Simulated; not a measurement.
# Relaxation around I on the Se site in CdSe

I on the Se site in CdSe, a crystal with space group P6₃mc: charge state −1, in a supercell of 72 atoms. The atoms were relaxed with r²SCAN.

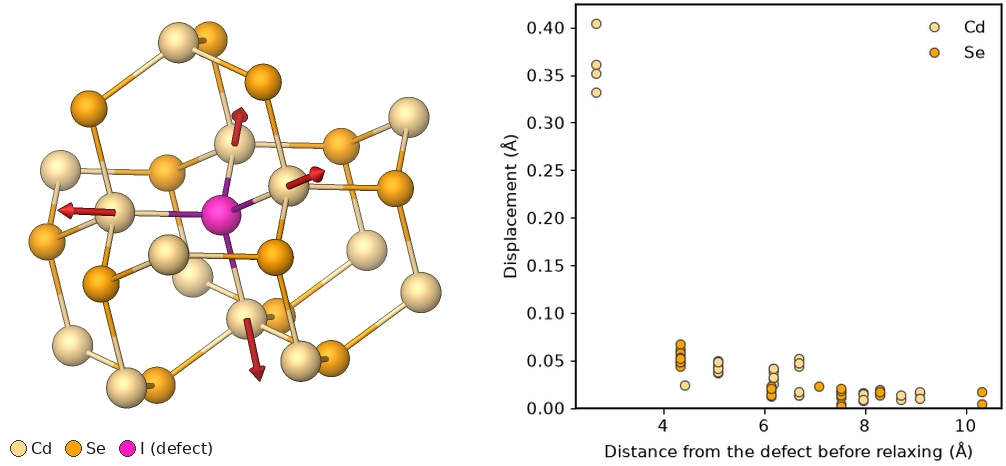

Left: the surroundings of the defect before relaxing, with arrows 4 times as long as the displacements. Right: how far each other atom moves.

The nearest neighbours of the I atom are four Cd. Their distance from it grows from 2.66 to 3.02 Å on average. The largest displacement of another atom is 0.40 Å; beyond 6.5 Å, half the shortest distance between a defect and its periodic image, no atom moves by more than 0.06 Å.

The run (relaxation of atoms, r2SCAN, Cd36Se35I, 72 atoms, charge -1, k-mesh 1×1×1, cutoff 500 eV) took 24 s on 1 × NVIDIA H100 80GB HBM3 with 6 threads of AMD EPYC 7R13 (Zen 3), shared host.
